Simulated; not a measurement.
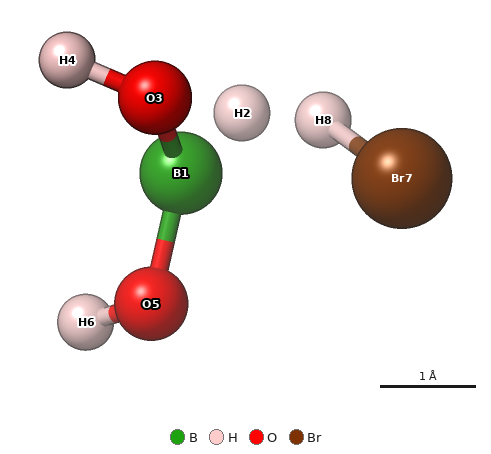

The starting structure (ball-and-stick view, seen at a tilt; atoms are numbered from 1 in the order of the input).

## BH$_{4}$BrO$_{2}$: geometry relaxation

System: BH$_{4}$BrO$_{2}$.
Method: RKS B3LYP-D4/def2-SVP.

The input holds or restrains some coordinates. It belongs to a series of runs on one base structure; here: pulled along the bonds that form and break, towards end B. Figures and captions count atoms from 1; the log counts them from 0 in places.

## What the program printed
```
The last accepted step is kept in [file] (removed where the run ends without a failure and the disk answers)
Engine: dft, x86_64-unknown-linux-gnu
Functional definition: B3LYP
  parameter a0 = 0.2
  parameter ax = 0.72
  parameter ac = 0.81
  exchange = (1 - a0 - ax)*slater_x + ax*b88_x + a0*exact_x
  correlation = (1 - ac)*vwn_rpa_c + ac*lyp_c
998 factors; integrals over basis functions are off by at most 3.8e-4 eV
mean field evaluation 1: about -74863.6558 eV, gradient 6.2e1 eV
mean field evaluation 2: about -74845.4177 eV, gradient 1.1e2 eV
mean field evaluation 4: about -74870.4244 eV, gradient 2.7e0 eV
mean field evaluation 8: about -74870.4776 eV, gradient 1.0e-1 eV
mean field evaluation 16: about -74870.4776 eV, gradient 3.6e-5 eV
mean field -74870.47761599 eV, -2751.4393033551 hartree, gradient 3.6e-5 eV, S^2 0.000000; 0 other end points of the search recorded, 0 dependent functions left out
the calculation of the forces begins
reference -74870.47784071 eV, -2751.4393116135 hartree; 30, 30 occupied and 64, 64 virtual orbitals, 998 factors
relax step   1: F+E_penalty+E_count = -74870.71452974 eV  Δ(F+E_penalty+E_count) = +0.000e0 eV  max|allowed force component| = 3.378e0 eV/Å  E_restraint = 30.71966713 eV  max|allowed force component, restraints' pulls added| = 3.182e1 eV/Å  Δτ_max = 0.0000 Å  (27 SCF iters, accepted)
  distance B 0 - Br 6 = 2.3400 Å
  distance H 7 - H 1 = 0.8824 Å
  distance B 0 - H 1 = 1.5400 Å
  distance H 7 - Br 6 = 1.6610 Å
these checks for a lower state are left out or cut short: starts, cluster_reference, orbital_swaps, neighbouring_geometries, increment
998 factors; integrals over basis functions are off by at most 1.0e-3 eV
mean field -74871.00499831 eV, -2751.4586842980 hartree, gradient 8.5e-6 eV, S^2 0.000000; 0 other end points of the search recorded, 0 dependent functions left out
[... from here on the field's lines of each further geometry are left out, up to the last ...]
relax step   2: F+E_penalty+E_count = -74871.24554964 eV  Δ(F+E_penalty+E_count) = -5.310e-1 eV  max|allowed force component| = 4.267e0 eV/Å  E_restraint = 14.42380950 eV  max|allowed force component, restraints' pulls added| = 1.892e1 eV/Å  Δτ_max = 0.1916 Å  (36 SCF iters, accepted)
relax step   3: F+E_penalty+E_count = -74872.22936348 eV  Δ(F+E_penalty+E_count) = -9.838e-1 eV  max|allowed force component| = 4.864e0 eV/Å  E_restraint = 4.61101762 eV  max|allowed force component, restraints' pulls added| = 1.073e1 eV/Å  Δτ_max = 0.1950 Å  (35 SCF iters, accepted)
relax step   4: F+E_penalty+E_count = -74873.11494213 eV  Δ(F+E_penalty+E_count) = -8.856e-1 eV  max|allowed force component| = 3.055e0 eV/Å  E_restraint = 0.37907604 eV  max|allowed force component, restraints' pulls added| = 3.872e0 eV/Å  Δτ_max = 0.1949 Å  (35 SCF iters, accepted)
relax step   5: F+E_penalty+E_count = -74873.34011291 eV  Δ(F+E_penalty+E_count) = -2.252e-1 eV  max|allowed force component| = 2.462e0 eV/Å  E_restraint = 0.16001774 eV  max|allowed force component, restraints' pulls added| = 2.462e0 eV/Å  Δτ_max = 0.1784 Å  (28 SCF iters, accepted)
relax step   6: F+E_penalty+E_count = -74873.49635416 eV  Δ(F+E_penalty+E_count) = -1.562e-1 eV  max|allowed force component| = 1.560e0 eV/Å  E_restraint = 0.09552119 eV  max|allowed force component, restraints' pulls added| = 1.560e0 eV/Å  Δτ_max = 0.0814 Å  (28 SCF iters, accepted)
relax step   7: F+E_penalty+E_count = -74873.65250040 eV  Δ(F+E_penalty+E_count) = -1.561e-1 eV  max|allowed force component| = 1.724e0 eV/Å  E_restraint = 0.07530507 eV  max|allowed force component, restraints' pulls added| = 1.261e0 eV/Å  Δτ_max = 0.2000 Å  (33 SCF iters, accepted)
relax step   8: F+E_penalty+E_count = -74873.71164451 eV  Δ(F+E_penalty+E_count) = -5.914e-2 eV  max|allowed force component| = 1.781e0 eV/Å  E_restraint = 0.06517416 eV  max|allowed force component, restraints' pulls added| = 2.233e-1 eV/Å  Δτ_max = 0.1573 Å  (28 SCF iters, accepted)
the calculation of the forces begins
reference -74873.48311373 eV, -2751.5497533599 hartree; 30, 30 occupied and 64, 64 virtual orbitals, 998 factors
relax step   9: F+E_penalty+E_count = -74873.71494600 eV  Δ(F+E_penalty+E_count) = -3.301e-3 eV  max|allowed force component| = 1.762e0 eV/Å  E_restraint = 0.06630877 eV  max|allowed force component, restraints' pulls added| = 5.648e-2 eV/Å  Δτ_max = 0.0369 Å  (29 SCF iters, accepted)
```

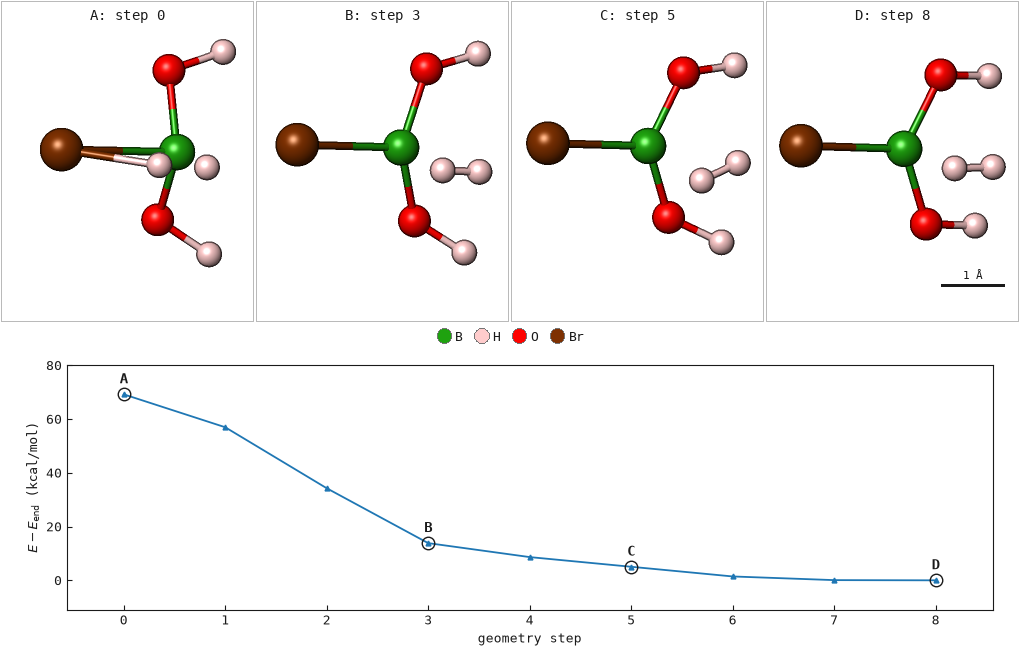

Frames of the restrained relaxation (ball-and-stick view, seen at an oblique angle) above the curves, on which the letters mark them (the first geometry is step 0 here and step 1 in the log).

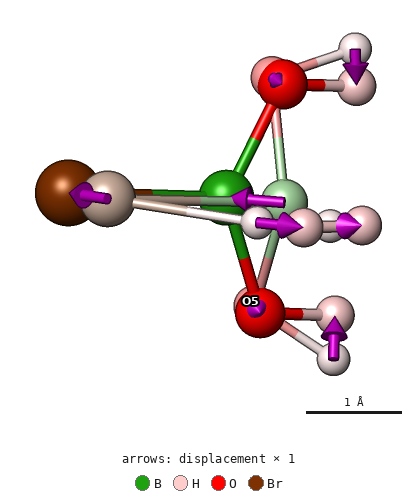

Start (faint) and end (solid) with the displacements as pink arrows, at true length (ball-and-stick view, seen at an oblique angle). The two geometries are laid on each other by the best rigid fit. The energy falls by 69.2 kcal/mol in 8 geometry steps. Largest force component: 3.4 eV/Å at the start, 1.8 eV/Å at the end. The atom that moves furthest after the best rigid fit is B1 (0.63 Å). By element the largest moves are B 0.63 Å, Br 0.61 Å, H 0.55 Å, O 0.23 Å. Distances before and after: Br7–H8 1.661 → 2.756 Å, B1–Br7 2.340 → 2.008 Å, H2–H8 0.882 → 0.717 Å, B1–O3 1.410 → 1.351 Å. Bonds break: Br7–H8 (1.66 → 2.76 Å). Among the angles that change: O3–B1–Br7 96.8° → 115.9°, O5–B1–Br7 101.3° → 115.9°, O3–B1–O5 120.0° → 128.2°. (Atoms are counted from 1 in the order of the input.)

```
  distance B 0 - Br 6 = 2.0079 Å
  distance H 7 - H 1 = 0.7171 Å
  distance B 0 - H 1 = 2.3997 Å
  distance H 7 - Br 6 = 2.7558 Å
998 factors; integrals over basis functions are off by at most 5.4e-4 eV
mean field -74873.48289766 eV, -2751.5497454196 hartree, gradient 2.0e-5 eV, S^2 0.000000; 1 other end points of the search recorded, 0 dependent functions left out
the calculation of the forces begins
reference -74873.48311373 eV, -2751.5497533599 hartree; 30, 30 occupied and 64, 64 virtual orbitals, 998 factors
Total energy: -74873.71516206 eV, -2751.5582809788 hartree
Atom 0 at    -0.010516     0.527979    -0.344708 Å, force     0.045617     1.011045     0.028184 eV/Å
Atom 1 at     0.060092    -0.213153     1.936542 Å, force     0.035699    -1.762069    -0.085720 eV/Å
Atom 2 at     1.175782    -0.083268    -0.554019 Å, force     0.004407     0.021670    -0.038032 eV/Å
Atom 3 at     1.131435    -1.004602    -0.838838 Å, force    -0.004427    -0.012135     0.013499 eV/Å
Atom 4 at    -1.251694     0.015370    -0.487870 Å, force    -0.015573     0.027297    -0.030647 eV/Å
Atom 5 at    -1.299352    -0.910154    -0.757786 Å, force     0.008348    -0.013620     0.005179 eV/Å
Atom 6 at     0.082128     2.466353     0.170887 Å, force    -0.045740    -0.814391    -0.380944 eV/Å
Atom 7 at     0.048125     0.487575     2.088592 Å, force    -0.028331     1.542203     0.488482 eV/Å
Dipole moment:    -0.044803    -0.917809    -0.238878 e Å
```

## Trajectory as extended XYZ (Å, eV, eV/Å), 9 frames, from step=1 to step=9
```
8
Properties=species:S:1:pos:R:3:forces:R:3 step=1 energy=-74870.71453
B     0.0000    0.0000    0.0000    0.1576   2.3189  -1.5218
H     0.0000    0.0000    1.5400   -0.1601  -3.3776  -1.1412
O     1.2211    0.0000   -0.7050   -0.4962  -2.6597   1.3652
H     1.5209   -0.9519   -0.8599   -0.4215   1.6730   0.0994
O    -1.2211    0.0000   -0.7050    0.1911  -2.6748   1.9691
H    -1.7308   -0.8467   -0.4965    0.6322   1.6218  -0.4357
Br    0.1049    2.2181    0.7379    0.0345   1.7790  -0.0820
H     0.0410    0.8666    1.7013    0.0625   1.3195  -0.2531
8
Properties=species:S:1:pos:R:3:forces:R:3 step=2 energy=-74871.24555
B     0.0025    0.1020   -0.1103    0.2731   4.2670  -2.2065
H    -0.0014   -0.0300    1.6962   -0.1408  -2.9117   0.0303
O     1.2350   -0.0100   -0.7126   -0.5827  -2.1117   1.5561
H     1.5161   -0.9477   -0.8579   -0.2141   0.8273  -0.1936
O    -1.2335   -0.0109   -0.7133    0.3661  -2.1170   1.8381
H    -1.7252   -0.8416   -0.4939    0.3186   0.8567  -0.3984
Br    0.1088    2.3132    0.5915   -0.0787  -0.0850  -0.6737
H     0.0337    0.7111    1.8130    0.0584   1.2744   0.0477
8
Properties=species:S:1:pos:R:3:forces:R:3 step=3 energy=-74872.22936
B     0.0074    0.2523   -0.2344   -0.0265   3.6943  -1.6289
H    -0.0033   -0.0784    1.8308   -0.2315  -4.8636  -0.1014
O     1.2407   -0.0251   -0.7020   -0.0915  -1.1419   1.0383
H     1.5096   -0.9475   -0.8591   -0.3086   0.2437  -0.1999
O    -1.2369   -0.0247   -0.7051    0.3225  -0.9632   1.1084
H    -1.7191   -0.8413   -0.4929    0.3048   0.2234  -0.1634
Br    0.1099    2.3656    0.4452   -0.1508  -1.0799  -0.8008
H     0.0278    0.5852    1.9302    0.1815   3.8873   0.7478
8
Properties=species:S:1:pos:R:3:forces:R:3 step=4 energy=-74873.11494
B     0.0082    0.4134   -0.3441    0.1356   1.2668  -1.0811
H    -0.0074   -0.1737    1.9228   -0.1446  -3.0553  -0.2898
O     1.2506   -0.0336   -0.6800   -0.4811   0.1193   0.7753
H     1.4914   -0.9498   -0.8609   -0.5106  -0.0544  -0.1164
O    -1.2370   -0.0257   -0.6910    0.6099   0.3260   0.5885
H    -1.7009   -0.8433   -0.4881    0.4404  -0.1206   0.0049
Br    0.1068    2.3959    0.2809   -0.1704  -1.1138  -0.5789
H     0.0243    0.5030    2.0733    0.1207   2.6319   0.6975
8
Properties=species:S:1:pos:R:3:forces:R:3 step=5 energy=-74873.34011
B     0.0187    0.4939   -0.3777    0.3395   1.9381   0.1487
H     0.0694   -0.2172    1.8774    0.3093  -1.7354  -0.0636
O     1.1849   -0.0454   -0.6397    2.2161  -0.5629   0.1903
H     1.3186   -0.9830   -0.8314   -0.4252   0.1937  -0.0911
O    -1.1576   -0.0032   -0.6533   -2.4619  -0.3401   0.0098
H    -1.5303   -0.8685   -0.4611    0.4177  -0.0038  -0.0977
Br    0.1040    2.4416    0.2548   -0.0849  -0.8929  -0.5748
H    -0.0717    0.4680    2.0438   -0.3105   1.4033   0.4783
8
Properties=species:S:1:pos:R:3:forces:R:3 step=6 energy=-74873.49635
B     0.0206    0.5330   -0.3939    0.2761   0.6388  -0.0586
H     0.1364   -0.2253    1.8840    0.3737  -1.0295   0.0252
O     1.1959   -0.0523   -0.6195    1.3509   0.0298   0.2621
H     1.3086   -0.9853   -0.8350   -0.4656   0.1022  -0.0691
O    -1.1717    0.0053   -0.6346   -1.5605   0.3182   0.0496
H    -1.5274   -0.8691   -0.4651    0.4712  -0.1221  -0.0611
Br    0.1129    2.4506    0.2095   -0.0848  -0.6997  -0.5038
H    -0.1392    0.4290    2.0673   -0.3611   0.7621   0.3557
8
Properties=species:S:1:pos:R:3:forces:R:3 step=7 energy=-74873.65250
B     0.0389    0.5267   -0.3555   -0.3361   1.4520   0.2121
H     0.1113   -0.2705    1.8999    0.3667  -1.7241   0.0694
O     1.2299   -0.0879   -0.4917   -0.1814  -0.3364  -0.2666
H     1.1651   -0.9889   -0.8453    0.1138   0.1233   0.1087
O    -1.2275    0.0905   -0.5132   -0.1359  -1.2605  -0.1938
H    -1.3720   -0.8770   -0.5908    0.2053   0.7072  -0.0377
Br    0.0302    2.4677    0.1259    0.3301  -0.5034  -0.2824
H    -0.0398    0.4255    1.9836   -0.3624   1.5420   0.3903
8
Properties=species:S:1:pos:R:3:forces:R:3 step=8 energy=-74873.71165
B    -0.0071    0.5239   -0.3469    0.0414   1.2229  -0.0317
H     0.0857   -0.2170    1.9361    0.1855  -1.7808  -0.0867
O     1.1782   -0.0802   -0.5678    0.0545   0.0922   0.0766
H     1.1371   -1.0039   -0.8333   -0.0037  -0.1835  -0.0613
O    -1.2505    0.0266   -0.5018   -0.0546   0.0591   0.0672
H    -1.3046   -0.9066   -0.7297   -0.0209  -0.1723  -0.0709
Br    0.0850    2.4630    0.1713   -0.0304  -0.7956  -0.3724
H     0.0121    0.4803    2.0850   -0.1719   1.5579   0.4792
8
Properties=species:S:1:pos:R:3:forces:R:3 step=9 energy=-74873.71495
B    -0.0105    0.5280   -0.3447    0.0456   1.0110   0.0282
H     0.0601   -0.2132    1.9365    0.0357  -1.7621  -0.0857
O     1.1758   -0.0833   -0.5540    0.0044   0.0217  -0.0380
H     1.1314   -1.0046   -0.8388   -0.0044  -0.0121   0.0135
O    -1.2517    0.0154   -0.4879   -0.0156   0.0273  -0.0306
H    -1.2994   -0.9102   -0.7578    0.0083  -0.0136   0.0052
Br    0.0821    2.4664    0.1709   -0.0457  -0.8144  -0.3809
H     0.0481    0.4876    2.0886   -0.0283   1.5422   0.4885
```

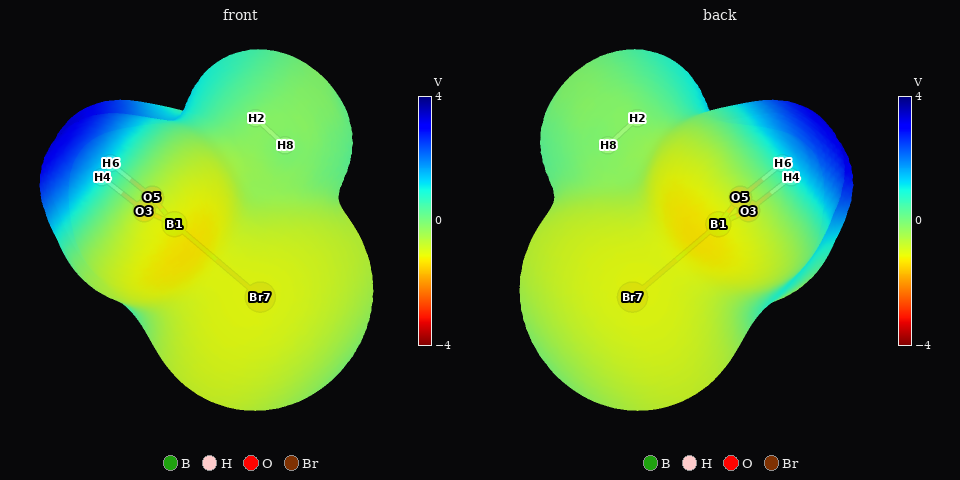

The electrostatic potential painted on the density surface at 0.002 e/bohr³, seen face on and from behind; red is negative and blue positive.

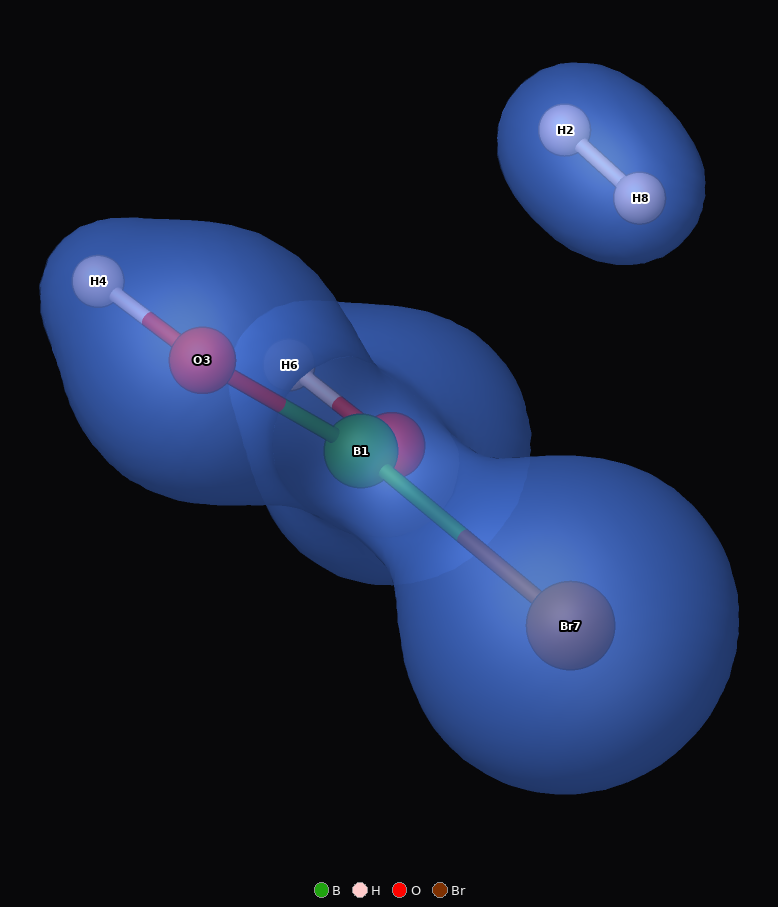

Isosurface of the electron density at 0.5 e/Å³ (blue), seen at a tilt. At this value the surface falls into two separate pieces. It is pinched off along the B···H (2.40 Å) contacts. On the grid the lowest density along these lines, outside the cores, is 0.09 e/Å³ (B···H, 2.40 Å), 1.6 e/Å³ (B–O, 1.35 Å), 0.79 e/Å³ (B–Br, 2.01 Å) and 1.9 e/Å³ (H–H, 0.72 Å).

The run was set up as follows.

## Input file
```yaml
crystal:
  periodic: [false, false, false]
  atoms:
    - { symbol: B, position_ang: [0.0, 0.0, 0.0] }
    - { symbol: H, position_ang: [0.0, 0.0, 1.54] }
    - { symbol: O, position_ang: [1.2211, 0.0, -0.705] }
    - { symbol: H, position_ang: [1.5209, -0.9519, -0.8599] }
    - { symbol: O, position_ang: [-1.2211, 0.0, -0.705] }
    - { symbol: H, position_ang: [-1.7308, -0.8467, -0.4965] }
    - { symbol: Br, position_ang: [0.1049, 2.2181, 0.7379] }
    - { symbol: H, position_ang: [0.041, 0.8666, 1.7013] }
basis:
  gaussian: { orbitals: def2-SVP }
hamiltonian:
  xc: b3lyp
  dispersion: d4
relax:
  f_tol: 0.15
  max_steps: 25
  restrain:
    - { distance: [0, 6], at: 2.04, k: 30.0 }
    - { distance: [7, 1], at: 0.66, k: 30.0 }
    - { distance: [0, 1], at: 2.39, k: 30.0 }
    - { distance: [7, 6], at: 2.75, k: 30.0 }
output:
  orbitals: {}
```

Launch command:
```bash
dft run input.yaml --threads 2 --pin off --max-ram 3072MiB --backend cpu --events-out ev --progress --plain --runs-dir out
```

## Key numbers

```json
{"quantity": "outcome", "value": "converged under the restraints of the input"}
{"quantity": "total energy", "value": "−74873.7152 eV"}
{"quantity": "mean-field energy", "value": "−74873.4831 eV"}
{"quantity": "largest force (length of the vector) at the end, held atoms and coordinates included", "value": "1.765 eV/Å"}
{"quantity": "hardware", "value": "2 threads of Intel Xeon @ 2.50GHz (Skylake/Cascade Lake), 32 GiB of memory available, shared host"}
{"quantity": "wall time", "value": "44 s (CPU time 83 s)"}
{"quantity": "peak memory", "value": "0.22 GiB"}
```
